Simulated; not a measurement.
# Zr3TiO8: the cell at several levels of theory, part 3 of 3

The system is Zr3TiO8, tetragonal host, a generated structure that needn't be the ground state.

Plane waves. Earlier steps stand in the parts before.

**4. Relaxation with PBEsol**

The cell of step 2 is the starting point.

The input, input.yaml:

```yaml
crystal:
  lattice:
    - [3.5670199647, 0.0, 0.0]
    - [0.0, 7.1508997413, 0.0]
    - [0.0, 0.0, 5.3129705577]
  atoms:
    - { symbol: Zr, position: [0.5, 0.2513334637, 0.4989125359] }
    - { symbol: Ti, position: [0.0, 0.0, 0.0096950923] }
    - { symbol: O, position: [0.5, 0.0, 0.3347776963] }
    - { symbol: O, position: [0.0, 0.2377912871, 0.1756177998] }
    - { symbol: O, position: [0.0, 0.2518256803, 0.6865743865] }
    - { symbol: O, position: [0.5, 0.0, 0.8514908797] }
    - { symbol: Zr, position: [0.5, 0.7486665363, 0.4989125359] }
    - { symbol: Zr, position: [0.0, 0.5, -0.0095211098] }
    - { symbol: O, position: [0.5, 0.5, 0.2934950521] }
    - { symbol: O, position: [0.0, 0.7622087129, 0.1756177998] }
    - { symbol: O, position: [0.0, 0.7481743197, 0.6865743865] }
    - { symbol: O, position: [0.5, 0.5, 0.797852945] }
kpoints:
  mp_grid: { grid: [6, 4, 4] }
hamiltonian:
  xc: pbesol
scf:
  occupations: { method: fermi_dirac, width: 0.02 }
relax:
  f_tol: 0.005
  cell: {}
output:
  write_density: true
  write_potential: true
  elf: true
  volumetric_format: npy
```

What it wrote:

```text
Engine: dft, x86_64-unknown-linux-gnu
Pseudopotentials: kind: paw
Pseudopotential: Zr, paw, valence charge 12, recommended cutoff 420 eV (normal), Zr.paw
Pseudopotential: Ti, paw, valence charge 12, recommended cutoff 420 eV (normal), Ti.paw
Pseudopotential: O, paw, valence charge 6, recommended cutoff 420 eV (normal), O.paw
Functional definition: PBEsol
  exchange = pbesol_x
  correlation = pbesol_c
Crystal: 12 atoms, lattice volume = 135.520 Å³
Basis set: ecut = 420 eV, 2621 PW (Γ), exchange–correlation on 48×96×72 points (8 copies of the dense FFT grid, shifted against one another)
Bands: 60, of which v1, the nominal top of the filled ones, is band 48 counted from 1 (47 counted from 0)
Symmetry: 4 space group operations
Space group: Pmm2 (ITA 25), of the structure as read, at distance tolerance 5.1e-5 Å
k-points: 36 of 96 (time reversal used)
Non-local potential: Zr, projectors of the file, l = 0: 3, l = 1: 2, l = 2: 2, l = 3: 2
Non-local potential: Ti, projectors of the file, l = 0: 3, l = 1: 2, l = 2: 3, l = 3: 1
Non-local potential: O, projectors of the file, l = 0: 2, l = 1: 2, l = 2: 1
PAW form: soft (Blöchl's): semilocal exchange-correlation on the pseudo side does not see the compensation charge
PAW frozen core: Zr, regenerated for the run's functional, and the local potential with it (the file was generated under x = pbe(κ = 0.804, μ = 0.2195149727645171), c = pbe(β = 0.06672455060314922))
PAW frozen core: Ti, regenerated for the run's functional, and the local potential with it (the file was generated under x = pbe(κ = 0.804, μ = 0.2195149727645171), c = pbe(β = 0.06672455060314922))
PAW frozen core: O, regenerated for the run's functional, and the local potential with it (the file was generated under x = pbe(κ = 0.804, μ = 0.2195149727645171), c = pbe(β = 0.06672455060314922))
PAW one-centre angular grid: Zr, 590 points (default); XC on 64 Gauss nodes
PAW one-centre angular grid: Ti, 590 points (default); XC on 64 Gauss nodes
PAW one-centre angular grid: O, 110 points (default); XC on 64 Gauss nodes
Initial density: superposition of atomic densities (neutral atoms: chi_scale 0, normalization atom), corrected by the library's trained network
Initial wavefunctions: pseudopotential atomic-orbital guess
Functional: x = pbesol(κ = 0.804, μ = 0.12345679012345678), c = pbesol(β = 0.046)
SCF iter   1: F=—  HF=-19366.212630 eV  |F-HF|=—  |Δ(HF+E_count)|=         —  Δρ=1.80e-2  dr2=3.60e-1  ethr=1.77e-3  ⟨swp⟩=5.4  Hψ=8063  notcnv=0  defer=37
preconditioner: auto → Resta (q_TF=auto, 2.576 Å⁻¹)  ε∞=4.8  [insulator: Δε(μ)=2.487 eV  Ē_g=14.760 eV  σ=0.020 eV  W_gap=1.00  n_scr=42 (ndim 8)  ℏωp=28.9 eV  f_vac=0.018  D(μ)=0.00/eV (n_scr^D=0)  ε∞_Penn≈4.8]
SCF iter   2: F=—  HF=-19366.140335 eV  |F-HF|=—  |Δ(HF+E_count)|=   7.23e-2  Δρ=7.04e-3  dr2=6.21e-2  ethr=3.75e-4  ⟨swp⟩=2.0  Hψ=3764  notcnv=0  defer=249
SCF iter   3: F=—  HF=-19366.130379 eV  |F-HF|=—  |Δ(HF+E_count)|=   9.96e-3  Δρ=2.28e-3  dr2=5.52e-3  ethr=6.47e-5  ⟨swp⟩=2.2  Hψ=3687  notcnv=0  defer=249
SCF iter   4: F=—  HF=-19366.129997 eV  |F-HF|=—  |Δ(HF+E_count)|=   3.83e-4  Δρ=1.16e-3  dr2=1.34e-3  ethr=5.75e-6  ⟨swp⟩=2.0  Hψ=2942  notcnv=0  defer=249
SCF iter   5: F=—  HF=-19366.129758 eV  |F-HF|=—  |Δ(HF+E_count)|=   2.39e-4  Δρ=3.69e-4  dr2=1.67e-4  ethr=1.39e-6  ⟨swp⟩=2.1  Hψ=2816  notcnv=0  defer=249
SCF iter   6: F=—  HF=-19366.129857 eV  |F-HF|=—  |Δ(HF+E_count)|=   9.95e-5  Δρ=1.34e-4  dr2=2.28e-5  ethr=1.74e-7  ⟨swp⟩=2.0  Hψ=2882  notcnv=0  defer=249
SCF iter   7: F=—  HF=-19366.130141 eV  |F-HF|=—  |Δ(HF+E_count)|=   2.84e-4  Δρ=9.27e-5  dr2=1.04e-5  ethr=2.37e-8  ⟨swp⟩=2.0  Hψ=3286  notcnv=0  defer=249
SCF iter   8: F=—  HF=-19366.130140 eV  |F-HF|=—  |Δ(HF+E_count)|=   6.98e-7  Δρ=2.32e-5  dr2=5.97e-7  ethr=1.09e-8  ⟨swp⟩=2.0  Hψ=3019  notcnv=0  defer=249
SCF iter   9: F=—  HF=-19366.130141 eV  |F-HF|=—  |Δ(HF+E_count)|=   6.05e-7  Δρ=1.16e-5  dr2=1.55e-7  ethr=1.04e-10  ⟨swp⟩=10.5  Hψ=19339  notcnv=0
SCF iter  10: F=-19366.130141 eV  HF=-19366.130141 eV  |F-HF|=5.69e-9  |Δ(HF+E_count)|=   9.86e-9  Δρ=3.98e-6  dr2=1.82e-8  ethr=1.04e-10  ⟨swp⟩=10.5  Hψ=18139  notcnv=0
SCF 1 converged in 10 iterations: F = -19366.130141 eV  dr2 = 1.82e-8
relax step   1: F+E_penalty+E_count = -19366.13014076 eV  Δ(F+E_penalty+E_count) = +0.000e0 eV  max|allowed force component| = 5.946e-2 eV/Å  Δτ_max = 0.0000 Å  P = -6.785 GPa  Ω = 135.520 Å³  (10 SCF iters, dr2 threshold 1.00e-7 eV, accepted)
[... from here on, the SCF cycles and remarks between the steps are left out ...]
relax step   2: F+E_penalty+E_count = -19366.25849976 eV  Δ(F+E_penalty+E_count) = -1.284e-1 eV  max|allowed force component| = 3.082e-1 eV/Å  Δτ_max = 0.0285 Å  P = +1.657 GPa  Ω = 129.930 Å³  energy of the carried Pulay correction = +2.826e-2 eV  (6 SCF iters, dr2 threshold 1.20e-6 eV, accepted)
relax step   3: F+E_penalty+E_count = -19366.26602080 eV  Δ(F+E_penalty+E_count) = -7.521e-3 eV  max|allowed force component| = 9.707e-2 eV/Å  Δτ_max = 0.0209 Å  P = +0.477 GPa  Ω = 130.388 Å³  energy of the carried Pulay correction = +2.590e-2 eV  (6 SCF iters, dr2 threshold 1.20e-6 eV, accepted)
relax step   4: F+E_penalty+E_count = -19366.27075394 eV  Δ(F+E_penalty+E_count) = -4.733e-3 eV  max|allowed force component| = 7.319e-2 eV/Å  Δτ_max = 0.0111 Å  P = -0.121 GPa  Ω = 130.414 Å³  energy of the carried Pulay correction = +2.576e-2 eV  (5 SCF iters, dr2 threshold 1.20e-6 eV, accepted)
relax step   5: F+E_penalty+E_count = -19366.27541462 eV  Δ(F+E_penalty+E_count) = -4.661e-3 eV  max|allowed force component| = 3.580e-2 eV/Å  Δτ_max = 0.0171 Å  P = -0.133 GPa  Ω = 130.024 Å³  energy of the carried Pulay correction = +2.777e-2 eV  (7 SCF iters, dr2 threshold 3.35e-7 eV, accepted)
relax step   6: F+E_penalty+E_count = -19366.27632210 eV  Δ(F+E_penalty+E_count) = -9.075e-4 eV  max|allowed force component| = 1.419e-2 eV/Å  Δτ_max = 0.0056 Å  P = -0.001 GPa  Ω = 129.883 Å³  energy of the carried Pulay correction = +2.850e-2 eV  (6 SCF iters, dr2 threshold 9.28e-8 eV, accepted)
relax step   7: F+E_penalty+E_count = -19366.27637160 eV  Δ(F+E_penalty+E_count) = -4.950e-5 eV  max|allowed force component| = 1.105e-2 eV/Å  Δτ_max = 0.0014 Å  P = +0.005 GPa  Ω = 129.878 Å³  energy of the carried Pulay correction = +2.853e-2 eV  (6 SCF iters, dr2 threshold 1.26e-8 eV, accepted)
relax step   8: F+E_penalty+E_count = -19366.27636648 eV  Δ(F+E_penalty+E_count) = +5.120e-6 eV  max|allowed force component| = 4.485e-3 eV/Å  Δτ_max = 0.0004 Å  P = -0.001 GPa  Ω = 129.881 Å³  energy of the carried Pulay correction = +2.851e-2 eV  (5 SCF iters, dr2 threshold 8.50e-9 eV, accepted)
relax step   9: F+E_penalty+E_count = -19366.25404157 eV  Δ(F+E_penalty+E_count) = +2.232e-2 eV  max|allowed force component| = 4.918e-3 eV/Å  Δτ_max = 0.0000 Å  P = -0.313 GPa  Ω = 129.881 Å³  stress off target by 3.76e-1 GPa  SCF on the basis re-selected at this cell (its energy is not comparable with the rows above)  (8 SCF iters)
relax step  10: F+E_penalty+E_count = -19366.25586732 eV  Δ(F+E_penalty+E_count) = -1.826e-3 eV  max|allowed force component| = 1.354e-2 eV/Å  Δτ_max = 0.0037 Å  P = +0.091 GPa  Ω = 129.581 Å³  energy of the carried Pulay correction = +1.553e-3 eV  (6 SCF iters, dr2 threshold 3.53e-7 eV, accepted)
relax step  11: F+E_penalty+E_count = -19366.25571503 eV  Δ(F+E_penalty+E_count) = +1.523e-4 eV  max|allowed force component| = 3.351e-3 eV/Å  Δτ_max = 0.0014 Å  P = +0.002 GPa  Ω = 129.615 Å³  energy of the carried Pulay correction = +1.377e-3 eV  (5 SCF iters, dr2 threshold 3.46e-8 eV, accepted)
relax step  12: F+E_penalty+E_count = -19366.25437769 eV  Δ(F+E_penalty+E_count) = +1.337e-3 eV  max|allowed force component| = 3.336e-3 eV/Å  Δτ_max = 0.0000 Å  P = -0.009 GPa  Ω = 129.615 Å³  stress off target by 1.30e-2 GPa  SCF on the basis re-selected at this cell (its energy is not comparable with the rows above)  (5 SCF iters)
basis re-selected at this cell: Δ(F+E_penalty+E_count) = +1.337e-3 eV, ΔP = -0.011 GPa vs the last step (what re-selecting the basis moved, of the pressure what is left beyond the Pulay correction that the steps carried, after the strain that the cell walked since its last selection, with what the two solves' SCF thresholds leave and, on support functions, any second-order correction that the steps lacked; it is no measure of the basis error at this ecutwfc). This SCF's stress stands 1.30e-2 GPa from its target on what of the cell is left free (relax.cell.stress_tol is 5.00e-2 GPa) and its largest allowed force component is 3.34e-3 eV/Å (relax.f_tol is 5.00e-3 eV/Å): within both
SCF converged after 5 iterations
Free energy (F): -19366.254378 eV
Harris-Foulkes:  -19366.254378 eV  (|F-HF|=2.18e-11)
Internal energy: -19366.254378 eV  (E = F + TS)
E sigma→0 (E₀):  -19366.254378 eV
Fermi energy:    12.425151 eV
--- Per-component energies (eV) ---
  E_band       = -375.924107
  E_kinetic    = 2683.387081
  E_local      = -4906.589750  (includes V_loc(G=0)·N_el)
  E_nonlocal   = 622.444781
  E_hartree    = 1684.184634
  E_xc         = -1169.808544
  E_vxc        = -1452.253722  (∫ρ·V_xc dr)
  E_paw        = -10935.137266  (= ΣΔE_a)
  E_vpaw       = -691.301693  (= ΣTr[D̂ρ^β])
  E_aug_tail   = 0.019991  (compensation charges beyond the density's cutoff)
  E_ewald      = -7345.674153
  E_core_change = 0.918849  (= ΣΔE_core)
  E_smearing   = -0.000000  (= −TS)
  E_closure    = -0.000000  (closes the sum)
  Σ components = -19366.254378   (vs F -19366.254378, Δ=0.00e0)
--- Forces (eV/Å), atoms counted from 1 ---
  atom   1  Zr    -0.00000000     0.00136153     0.00002870
  atom   2  Ti     0.00000000     0.00000000    -0.00333568
  atom   3  O     -0.00000000    -0.00000000     0.00112997
  atom   4  O      0.00000000    -0.00126799     0.00010760
  atom   5  O     -0.00000000     0.00059916     0.00077739
  atom   6  O      0.00000000     0.00000000    -0.00096349
  atom   7  Zr     0.00000000    -0.00136153     0.00002870
  atom   8  Zr     0.00000000     0.00000000     0.00107830
  atom   9  O     -0.00000000    -0.00000000     0.00078686
  atom  10  O      0.00000000     0.00126799     0.00010760
  atom  11  O     -0.00000000    -0.00059916     0.00077739
  atom  12  O      0.00000000     0.00000000    -0.00052140
  max |Σ_I F_I| component: 1.93e-6 eV/Å
--- Stress (GPa, compression-positive) ---
       -0.007443      -0.000000       0.000000
       -0.000000      -0.006041       0.000000
        0.000000       0.000000      -0.013023
  P = ⅓ Tr σ = -0.0088 GPa (-0.088 kbar)
--- Band table (eV; the first three rows and the last of 36) ---
  k-point 0: bands = ["-45.3370", "-36.4641", "-36.1941", "-36.1736", "-21.7174", "-21.6976", "-21.5789", "-14.9700", "-14.8403", "-14.7065", "-14.5081", "-14.4604", "-14.3778", "-14.2487", "-14.2352", "-14.2262", "-6.8087", "-5.6260", "-5.5657", "-5.2658", "-4.9350", "-4.8887", "-4.8886", "-4.4115", "5.8414", "6.0601", "6.1818", "6.3230", "6.4737", "6.6511", "7.7822", "7.8219", "7.8270", "7.9244", "8.2762", "8.4602", "8.5856", "8.7384", "9.3105", "9.3305", "9.4097", "9.6081", "9.8360", "10.5087", "10.6737", "10.7891", "10.8654", "10.9276", "13.8476", "14.0687", "15.1130", "15.1530", "15.4076", "15.9523", "16.0591", "16.1517", "16.2555", "16.2976", "16.6205", "17.6440"]
[... 3 lines left out ...]
--- Relaxed structure (10 steps of the walk, 10 accepted, 2 SCFs on fresh bases) ---
  F+E_penalty+E_count = -19366.25437769 eV   max|allowed force component| = 3.336e-3 eV/Å   (the final SCF, on the basis selected at the relaxed cell)
  cell:  # Å, volume = 129.6149 Å³
    - [3.5327948054763074, 4.0092697399719035e-18, -1.538069593681868e-33]
    - [8.037489621614229e-18, 7.074721286704933, -4.0218378250723726e-34]
    - [-2.290909091565076e-33, -2.988142293345751e-34, 5.185937896708185]
  atoms:
    - { symbol: Zr, position: [0.5000000000000001, 0.24948381043933585, 0.49955666009819993] }
    - { symbol: Ti, position: [7.142079594018666e-34, 1.3898278921532717e-20, 0.008315872421141596] }
    - { symbol: O, position: [0.5000000000000001, 1.3898278921532606e-20, 0.3196137905283548] }
    - { symbol: O, position: [-8.15719701230267e-20, 0.2385242897898871, 0.18381349345335768] }
    - { symbol: O, position: [4.362693358982539e-19, 0.24790538027235154, 0.6955089395309278] }
    - { symbol: O, position: [0.5000000000000001, 1.3898278921532438e-20, 0.8400798068066537] }
    - { symbol: Zr, position: [0.5000000000000001, 0.7505161895606645, 0.49955666009819993] }
    - { symbol: Zr, position: [-1.5456523812705156e-33, 0.5000000000000001, -0.007569248860379241] }
    - { symbol: O, position: [0.5000000000000001, 0.5000000000000001, 0.29009370464026374] }
    - { symbol: O, position: [8.157197012302598e-20, 0.7614757102101133, 0.18381349345335768] }
    - { symbol: O, position: [-4.362693358982522e-19, 0.7520946197276488, 0.6955089395309278] }
    - { symbol: O, position: [0.5000000000000001, 0.5000000000000001, 0.7917078882989953] }
```

It took 32 s on 1 × NVIDIA H100 80GB HBM3 with 2 threads of AMD EPYC 7R13 (Zen 3), shared host; peak host memory 1.2 GiB.

The steps:

```
step  energy change (meV/atom)  largest force (eV/Å)  pressure (GPa)  volume (Å³/atom)
   1                       0.0                0.0595           -6.79            11.293
   2                     -10.7                0.3082            1.66            10.828
   3                     -11.3                0.0971            0.48            10.866
   4                     -11.7                0.0732           -0.12            10.868
   5                     -12.1                0.0358           -0.13            10.835
   6                     -12.2                0.0142            0.00            10.824
   7                     -12.2                0.0110            0.01            10.823
   8                     -12.2                0.0045            0.00            10.823
   9                     -10.3                0.0049           -0.31            10.823
  10                     -10.5                0.0135            0.09            10.798
  11                     -10.5                0.0034            0.00            10.801
  12                     -10.4                0.0033           -0.01            10.801
```

Steps 9, 12 solve the same cell on a plane-wave basis chosen anew, so the energy can jump there without a move.

The table lists every geometry solved, with passes on a fresh basis, whose energies don't compare exactly with the rows above.

```
                       before   after   change
                a (Å)   3.567   3.533  -0.96 %
                b (Å)   7.151   7.075  -1.07 %
                c (Å)   5.313   5.186  -2.39 %
     volume (Å³/atom)  11.293  10.801  -4.36 %
shortest distance (Å)   1.915   1.917  +0.10 %
          space group    Pmm2    Pmm2     same
```

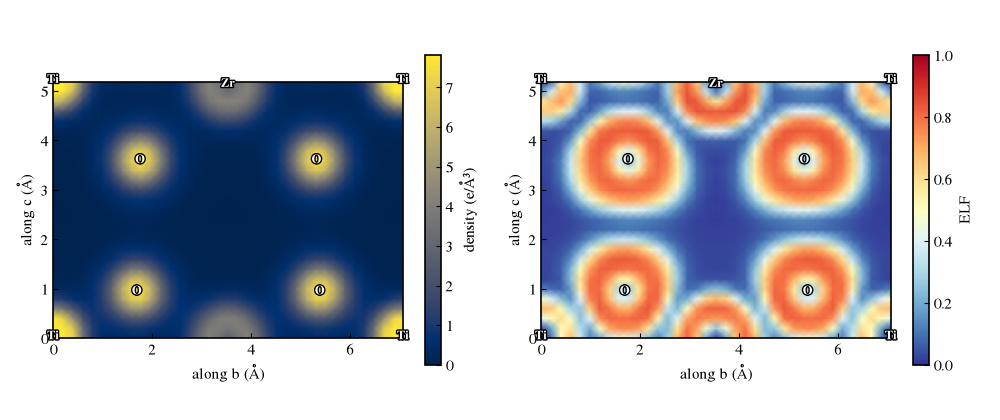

Density (left) and ELF (right) in a lattice plane of the grid's cell (edges 7.07 and 5.19 Å, at 0.000 of the third edge), which holds Ti and O and Zr. Only atoms in the plane are labelled; the density scale stops at 7.81 e/Å³. Both are smooth fields of the valence electrons: close to the nuclei they are not physical.

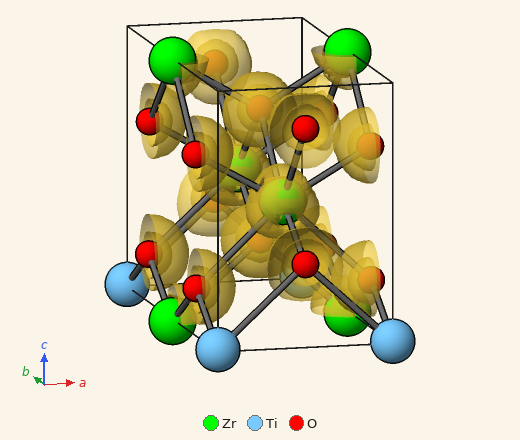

Surface of ELF = 0.78, drawn in one cell.

Outside the cores ELF peaks at 0.84 in the shell around O, 0.6 Å from O.

**5. Results**

What follows sums up all 3 parts.

```
 level  a (Å)  b (Å)  c (Å)  volume (Å³/atom)  space group  SCF geometries
   PBE  3.567  7.151  5.313            11.293         Pmm2              16
r2SCAN  3.549  7.100  5.243            11.010         Pmm2               9
PBEsol  3.533  7.075  5.186            10.801         Pmm2              12
```

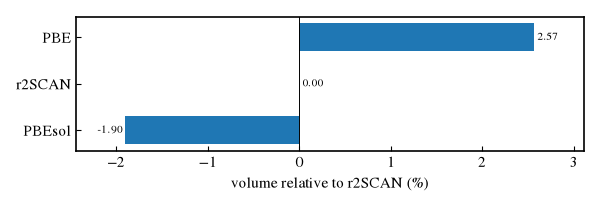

Relaxed volume of each level against r2SCAN.

**Reading.** The first relaxation changed the volume by +6.7 % from the start. PBEsol gives the smallest cell and PBE the largest; they differ by 4.6 % in volume, a mean of 1.5 % in length.
